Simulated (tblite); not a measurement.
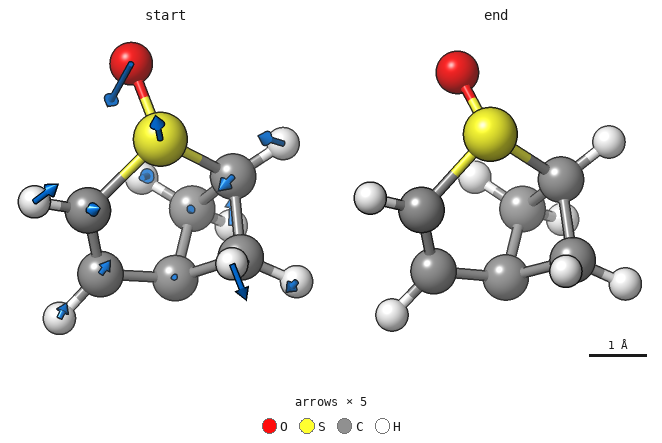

The structure of C6H7OS (multiplicity 2) before (left) and after (right) a relaxation, at one scale. The blue arrows give the displacements, 5 times their true length.

The picture is a ball-and-stick view, seen at a tilt.

Level of theory: GFN2-xTB geometry optimisation, gas phase in tblite. 

### Describe what moved and what it gained.

The largest move after the best rigid fit is that of the O atom, 0.28 Å. Largest moves by element: O 0.28 Å, H 0.14 Å, S 0.12 Å, C 0.09 Å. Some distances before and after: C–S 1.811 → 1.865 Å, O–S 1.518 → 1.465 Å, C–C 1.507 → 1.468 Å, C–H 1.116 → 1.089 Å. Bond angles that change, for instance: S–C–H 118.5° → 108.4°, C–S–C 103.2° → 95.8°, C–C–H 107.1° → 114.1°. Over 44 geometry steps the energy falls by 0.609 eV.

Timing: the GFN2-xTB geometry optimisation behind this (15 atoms in its input) took 0.23 s (wall time) on one thread of Arm Neoverse V2, with a peak memory of 0.18 GiB. The host was shared with other jobs, which can slow a run.
